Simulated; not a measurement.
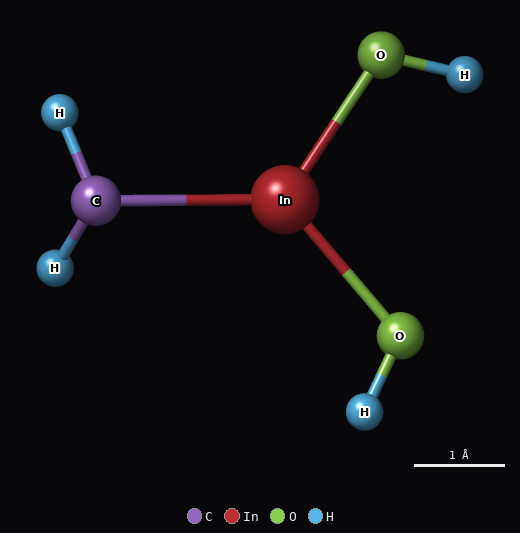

*The structure as given in the input (ball-and-stick view, seen on its broad side). Sticks mark near contacts.*

Bond lengths as drawn: C–H 1.09 Å, C–In 2.13 Å, H–O 0.96 Å and In–O 1.98 to 1.99 Å.

# Geometry relaxation of CH4InO2

CH4InO2, multiplicity 2, computed with B3LYP/def2-SVP, UKS, core potentials def2-SVP.

What the program printed:
```
The last accepted step is kept in runs//last_step.txt (removed where the run ends without a failure and the disk answers)
Functional definition: B3LYP
  name "B3LYP"
  parameter a0 = 0.2
  parameter ax = 0.72
  parameter ac = 0.81
  exchange = (1 - a0 - ax)*slater_x + ax*b88_x + a0*exact_x
  correlation = (1 - ac)*vwn_rpa_c + ac*lyp_c
1032 factors; integrals over basis functions are off by at most 3.6e-4 eV
mean field evaluation 1: about -10352.4033 eV, gradient 5.9e1 eV
mean field evaluation 2: about -10298.7022 eV, gradient 1.2e2 eV
mean field evaluation 4: about -10365.6112 eV, gradient 8.7e0 eV
mean field evaluation 8: about -10366.0029 eV, gradient 2.6e-1 eV
mean field evaluation 16: about -10366.0308 eV, gradient 4.1e-4 eV
mean field -10366.03080232 eV, -380.9446056372 hartree, gradient 4.8e-5 eV, S^2 0.753907; 0 other end points of the search recorded, 0 dependent functions left out
the calculation of the forces begins
reference -10366.03106410 eV, -380.9446152575 hartree; 24, 23 occupied and 64, 65 virtual orbitals, 1032 factors
relax step   1: F+E_penalty+E_count = -10366.03080232 eV  Δ(F+E_penalty+E_count) = +0.000e0 eV  max|allowed force component| = 1.267e0 eV/Å  Δτ_max = 0.0000 Å  (31 SCF iters, accepted)
these checks for a lower state are left out or cut short: starts, cluster_reference, orbital_swaps, neighbouring_geometries, increment
1032 factors; integrals over basis functions are off by at most 4.0e-4 eV
mean field -10366.20662879 eV, -380.9510671409 hartree, gradient 1.5e-5 eV, S^2 0.755027; 0 other end points of the search recorded, 0 dependent functions left out
the calculation of the forces begins
reference -10366.20689170 eV, -380.9510768026 hartree; 24, 23 occupied and 64, 65 virtual orbitals, 1032 factors
relax step   2: F+E_penalty+E_count = -10366.20662879 eV  Δ(F+E_penalty+E_count) = -1.758e-1 eV  max|allowed force component| = 2.064e0 eV/Å  Δτ_max = 0.1927 Å  (34 SCF iters, accepted)
these checks for a lower state are left out or cut short: starts, cluster_reference, orbital_swaps, neighbouring_geometries, increment
1032 factors; integrals over basis functions are off by at most 3.8e-4 eV
mean field evaluation 32: about -10366.3202 eV, gradient 2.0e-3 eV
mean field -10366.32015297 eV, -380.9552390775 hartree, gradient 1.3e-5 eV, S^2 0.754974; 0 other end points of the search recorded, 0 dependent functions left out
the calculation of the forces begins
reference -10366.32041684 eV, -380.9552487745 hartree; 24, 23 occupied and 64, 65 virtual orbitals, 1032 factors
relax step   3: F+E_penalty+E_count = -10366.32015297 eV  Δ(F+E_penalty+E_count) = -1.135e-1 eV  max|allowed force component| = 7.084e-1 eV/Å  Δτ_max = 0.0907 Å  (34 SCF iters, accepted)
these checks for a lower state are left out or cut short: starts, cluster_reference, orbital_swaps, neighbouring_geometries, increment
1032 factors; integrals over basis functions are off by at most 3.7e-4 eV
mean field -10366.32513189 eV, -380.9554220494 hartree, gradient 1.1e-5 eV, S^2 0.754866; 0 other end points of the search recorded, 0 dependent functions left out
the calculation of the forces begins
reference -10366.32539422 eV, -380.9554316898 hartree; 24, 23 occupied and 64, 65 virtual orbitals, 1032 factors
relax step   4: F+E_penalty+E_count = -10366.32513189 eV  Δ(F+E_penalty+E_count) = -4.979e-3 eV  max|allowed force component| = 4.898e-1 eV/Å  Δτ_max = 0.2000 Å  (34 SCF iters, accepted)
these checks for a lower state are left out or cut short: starts, cluster_reference, orbital_swaps, neighbouring_geometries, increment
1032 factors; integrals over basis functions are off by at most 3.8e-4 eV
mean field -10366.34923034 eV, -380.9563076510 hartree, gradient 1.3e-5 eV, S^2 0.754786; 0 other end points of the search recorded, 0 dependent functions left out
the calculation of the forces begins
reference -10366.34949336 eV, -380.9563173170 hartree; 24, 23 occupied and 64, 65 virtual orbitals, 1032 factors
relax step   5: F+E_penalty+E_count = -10366.34923034 eV  Δ(F+E_penalty+E_count) = -2.410e-2 eV  max|allowed force component| = 2.438e-1 eV/Å  Δτ_max = 0.1447 Å  (33 SCF iters, accepted)
these checks for a lower state are left out or cut short: starts, cluster_reference, orbital_swaps, neighbouring_geometries, increment
1032 factors; integrals over basis functions are off by at most 3.8e-4 eV
mean field -10366.35285231 eV, -380.9564407562 hartree, gradient 1.3e-5 eV, S^2 0.754830; 0 other end points of the search recorded, 0 dependent functions left out
the calculation of the forces begins
reference -10366.35311553 eV, -380.9564504293 hartree; 24, 23 occupied and 64, 65 virtual orbitals, 1032 factors
relax step   6: F+E_penalty+E_count = -10366.35285231 eV  Δ(F+E_penalty+E_count) = -3.622e-3 eV  max|allowed force component| = 1.534e-2 eV/Å  Δτ_max = 0.0459 Å  (34 SCF iters, accepted)
these checks for a lower state are left out or cut short: starts, cluster_reference, orbital_swaps, neighbouring_geometries, increment
1032 factors; integrals over basis functions are off by at most 3.8e-4 eV
mean field -10366.35317421 eV, -380.9564525855 hartree, gradient 2.1e-5 eV, S^2 0.754832; 0 other end points of the search recorded, 0 dependent functions left out
the calculation of the forces begins
reference -10366.35343745 eV, -380.9564622597 hartree; 24, 23 occupied and 64, 65 virtual orbitals, 1032 factors
relax step   7: F+E_penalty+E_count = -10366.35317421 eV  Δ(F+E_penalty+E_count) = -3.219e-4 eV  max|allowed force component| = 1.859e-2 eV/Å  Δτ_max = 0.0192 Å  (33 SCF iters, accepted)
these checks for a lower state are left out or cut short: starts, cluster_reference, orbital_swaps, neighbouring_geometries, increment
1032 factors; integrals over basis functions are off by at most 3.8e-4 eV
mean field evaluation 64: about -10366.3530 eV, gradient 1.7e-1 eV
mean field -10366.35320175 eV, -380.9564535978 hartree, gradient 1.7e-5 eV, S^2 0.754836; 0 other end points of the search recorded, 0 dependent functions left out
the calculation of the forces begins
reference -10366.35346502 eV, -380.9564632729 hartree; 24, 23 occupied and 64, 65 virtual orbitals, 1032 factors
relax step   8: F+E_penalty+E_count = -10366.35320175 eV  Δ(F+E_penalty+E_count) = -2.755e-5 eV  max|allowed force component| = 5.246e-3 eV/Å  Δτ_max = 0.0039 Å  (27 SCF iters, accepted)
```

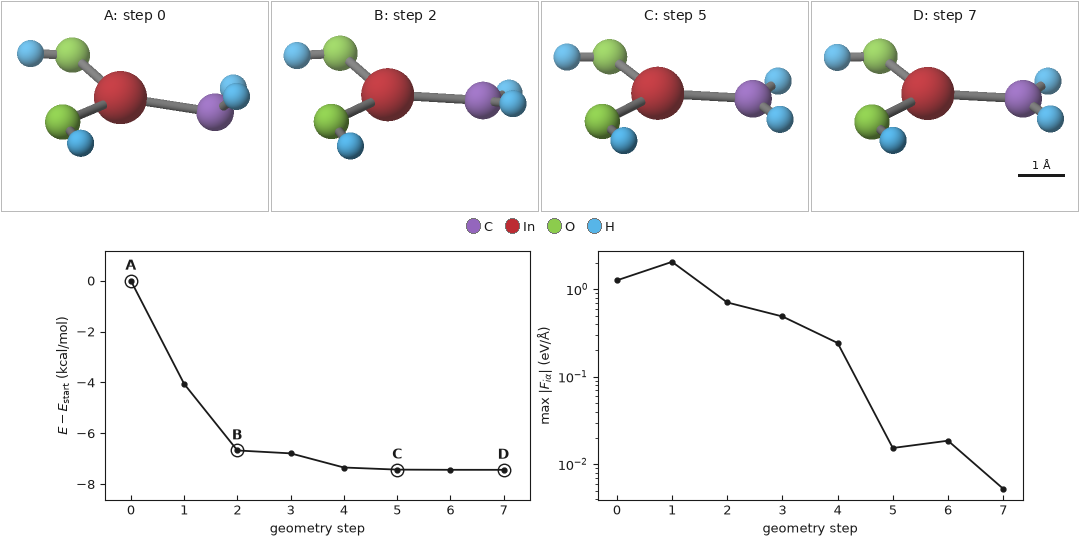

*Frames of the relaxation (ball-and-stick view, seen at an oblique angle) above the curves, on which the letters mark them (the first geometry is step 0 here and step 1 in the log).*

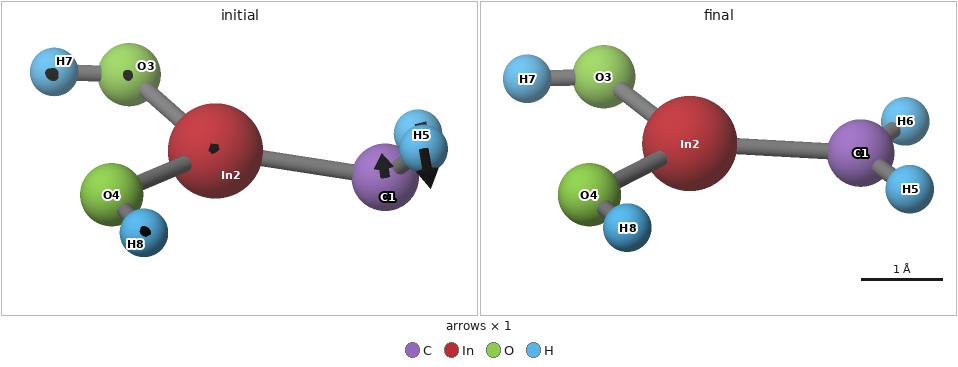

*Before (left) and after (right) the relaxation, at one scale (ball-and-stick view, seen at an oblique angle). The black arrows give the displacements, at true length.*

The energy falls by 7.43 kcal/mol in 7 geometry steps. Largest force component: 1.3 eV/Å at the start, 0.0052 eV/Å at the end. H5 moves most after the best rigid fit: 0.51 Å. Largest moves by element: H 0.51 Å, C 0.31 Å, In 0.11 Å, O 0.10 Å. Distances before and after: In2–O3 1.981 → 2.005 Å, In2–O4 1.993 → 2.014 Å, C1–In2 2.127 → 2.120 Å, O3–H7 0.961 → 0.968 Å. Among the angles that change: In2–C1–H5 109.8° → 123.0°, In2–C1–H6 109.4° → 121.1°, H5–C1–H6 109.7° → 116.0°. (Atoms are counted from 1 in the order of the input.)

```
1032 factors; integrals over basis functions are off by at most 3.8e-4 eV
mean field -10366.35320175 eV, -380.9564535978 hartree, gradient 1.7e-5 eV, S^2 0.754836; 1 other end points of the search recorded, 0 dependent functions left out
the calculation of the forces begins
reference -10366.35346502 eV, -380.9564632729 hartree; 24, 23 occupied and 64, 65 virtual orbitals, 1032 factors
Total energy: -10366.35346502 eV, -380.9564632729 hartree
Atom 0 at    -0.192931     0.640427    -1.445384 Å, force    -0.005246     0.002449     0.004723 eV/Å
Atom 1 at     0.081266    -0.439493     0.357916 Å, force     0.002852    -0.002017    -0.001318 eV/Å
Atom 2 at     1.530742    -1.813024     0.541576 Å, force     0.001926    -0.002390     0.000998 eV/Å
Atom 3 at    -0.958721    -0.313216     2.078543 Å, force     0.000287     0.001811    -0.003884 eV/Å
Atom 4 at    -0.973846     1.397521    -1.574243 Å, force    -0.000468     0.001925    -0.003718 eV/Å
Atom 5 at     0.452859     0.465286    -2.312781 Å, force     0.001358    -0.001687     0.001694 eV/Å
Atom 6 at     1.520448    -2.212855     1.422917 Å, force     0.000414    -0.000312     0.000010 eV/Å
Atom 7 at    -1.671818     0.338953     2.039158 Å, force    -0.001122     0.000221     0.001495 eV/Å
Dipole moment:    -0.315655     0.384641    -0.224458 e Å
```

Trajectory as extended XYZ (Å, eV, eV/Å), 8 frames, from step=1 to step=8:
```
8
Properties=species:S:1:pos:R:3:forces:R:3 step=1 energy=-10366.03080
C    -0.0866    0.9202   -1.3662   -0.2455  -1.2672   0.0656
In    0.1229   -0.3361    0.3378    0.0394   0.5354   0.1005
O     1.4408   -1.8060    0.5009    0.4261  -0.2084  -0.3595
O    -0.8986   -0.3129    2.0486   -0.0288  -0.2570   0.3627
H    -1.1264    0.9292   -1.6928   -0.3477   0.6510  -0.1369
H     0.5475    0.5489   -2.1698    0.4623   0.4518  -0.3830
H     1.3655   -2.2434    1.3531   -0.0457  -0.1809   0.3151
H    -1.5771    0.3637    2.0961   -0.2601   0.2753   0.0354
8
Properties=species:S:1:pos:R:3:forces:R:3 step=2 energy=-10366.20663
C    -0.1321    0.7340   -1.3857   -0.5858   0.2538  -2.0639
In    0.1405   -0.3586    0.4126   -0.1557   0.0818  -0.2355
O     1.4808   -1.8342    0.5251    0.1457  -0.0252  -0.0567
O    -0.9272   -0.3157    2.1109    0.0254  -0.0264   0.1050
H    -1.1542    1.0693   -1.7799    1.1225  -0.2994   0.8330
H     0.5797    0.6704   -2.2786   -0.5337   0.0340   1.2895
H     1.3958   -2.2821    1.3760    0.0491  -0.1019   0.1273
H    -1.5953    0.3804    2.1273   -0.0674   0.0833   0.0014
8
Properties=species:S:1:pos:R:3:forces:R:3 step=3 energy=-10366.32015
C    -0.1704    0.6730   -1.4329   -0.2795   0.2644  -0.7084
In    0.0939   -0.4171    0.3710   -0.0462  -0.0037  -0.1172
O     1.4694   -1.8684    0.5229    0.0441  -0.0867   0.2872
O    -0.9550   -0.3289    2.0859   -0.0491   0.1011   0.0457
H    -1.1356    1.1359   -1.7446    0.4587  -0.2202   0.3495
H     0.5897    0.7002   -2.2419   -0.1752  -0.0840   0.4536
H     1.4676   -2.2482    1.4198   -0.0046   0.1020  -0.2783
H    -1.5716    0.4172    2.1274    0.0519  -0.0729  -0.0320
8
Properties=species:S:1:pos:R:3:forces:R:3 step=4 energy=-10366.32513
C    -0.1917    0.6174   -1.4197    0.0145  -0.1161   0.2353
In    0.0806   -0.4716    0.3930   -0.2984   0.4898  -0.4110
O     1.5406   -1.8196    0.4770    0.1134  -0.1543   0.0743
O    -0.9976   -0.2704    2.0748   -0.0202  -0.0693   0.1912
H    -1.0687    1.2495   -1.5942    0.0566   0.0351  -0.1114
H     0.5617    0.5530   -2.2120   -0.0796   0.0633  -0.0703
H     1.5159   -2.2358    1.3466    0.1559  -0.2049   0.1626
H    -1.6528    0.4412    2.0421    0.0579  -0.0435  -0.0707
8
Properties=species:S:1:pos:R:3:forces:R:3 step=5 energy=-10366.34923
C    -0.2008    0.6404   -1.4384   -0.0010   0.0608  -0.1062
In    0.0874   -0.4460    0.3470    0.0459  -0.1728   0.2438
O     1.5196   -1.8451    0.5413   -0.0718   0.1516  -0.1328
O    -0.9493   -0.3111    2.0796    0.0653   0.0221  -0.1745
H    -1.0022    1.3755   -1.5689    0.0016  -0.0001  -0.0029
H     0.4660    0.5006   -2.2962   -0.0076   0.0024  -0.0113
H     1.5191   -2.2005    1.4390    0.0017  -0.0678   0.1144
H    -1.6517    0.3498    2.0044   -0.0341   0.0039   0.0695
8
Properties=species:S:1:pos:R:3:forces:R:3 step=6 energy=-10366.35285
C    -0.1976    0.6386   -1.4421    0.0103   0.0046  -0.0010
In    0.0865   -0.4455    0.3570    0.0072   0.0024  -0.0082
O     1.5446   -1.8084    0.5502   -0.0082  -0.0153   0.0069
O    -0.9681   -0.3186    2.0684   -0.0027   0.0094   0.0053
H    -0.9743    1.4016   -1.5613   -0.0043  -0.0009  -0.0035
H     0.4421    0.4660   -2.3145   -0.0001  -0.0018  -0.0004
H     1.5187   -2.2220    1.4251    0.0053   0.0109  -0.0093
H    -1.6639    0.3519    2.0249   -0.0075  -0.0091   0.0102
8
Properties=species:S:1:pos:R:3:forces:R:3 step=7 energy=-10366.35317
C    -0.1943    0.6410   -1.4441    0.0017   0.0035  -0.0101
In    0.0840   -0.4411    0.3564   -0.0081  -0.0013   0.0186
O     1.5341   -1.8142    0.5431   -0.0094   0.0067  -0.0004
O    -0.9599   -0.3131    2.0752    0.0081  -0.0047  -0.0020
H    -0.9737    1.3998   -1.5729   -0.0010  -0.0016   0.0039
H     0.4498    0.4646   -2.3124    0.0025   0.0000  -0.0034
H     1.5201   -2.2137    1.4245    0.0026  -0.0017   0.0008
H    -1.6720    0.3404    2.0380    0.0036  -0.0009  -0.0075
8
Properties=species:S:1:pos:R:3:forces:R:3 step=8 energy=-10366.35320
C    -0.1929    0.6404   -1.4454   -0.0052   0.0024   0.0047
In    0.0813   -0.4395    0.3579    0.0029  -0.0020  -0.0013
O     1.5307   -1.8130    0.5416    0.0019  -0.0024   0.0010
O    -0.9587   -0.3132    2.0785    0.0003   0.0018  -0.0039
H    -0.9738    1.3975   -1.5742   -0.0005   0.0019  -0.0037
H     0.4529    0.4653   -2.3128    0.0014  -0.0017   0.0017
H     1.5204   -2.2129    1.4229    0.0004  -0.0003   0.0000
H    -1.6718    0.3390    2.0392   -0.0011   0.0002   0.0015
```

This output came from the following input.

The input:
```yaml
crystal:
  periodic: [false, false, false]
  atoms:
    - symbol: C
      position_ang: [-0.086600, 0.920200, -1.366200]
    - symbol: In
      position_ang: [0.122900, -0.336100, 0.337800]
    - symbol: O
      position_ang: [1.440800, -1.806000, 0.500900]
    - symbol: O
      position_ang: [-0.898600, -0.312900, 2.048600]
    - symbol: H
      position_ang: [-1.126400, 0.929200, -1.692800]
    - symbol: H
      position_ang: [0.547500, 0.548900, -2.169800]
    - symbol: H
      position_ang: [1.365500, -2.243400, 1.353100]
    - symbol: H
      position_ang: [-1.577100, 0.363700, 2.096100]
basis:
  gaussian: {orbitals: def2-SVP}
relax: {}
hamiltonian: {xc: {name: B3LYP}}
magnetization: {spin_polarized: true, initial_magnetization: 1}
total_charge: 0
```

Launched with:
```bash
dft run molecule.yaml --threads 1 --pin off --max-ram 3480MiB --events-out events.jsonl --progress --plain --runs-dir runs
```

Key numbers:

- outcome: converged
- total energy: −380.956463 hartree
- basis functions: 88
- largest force: 0.007 eV/Å
- ⟨S²⟩: 0.755
- SCF solution under orbital rotations: stable
- dipole moment: 2.62 D
- hardware: 1 thread of Arm Neoverse V2, 112 GiB of memory available, shared host
- wall time: 58 s
- peak memory: 0.25 GiB
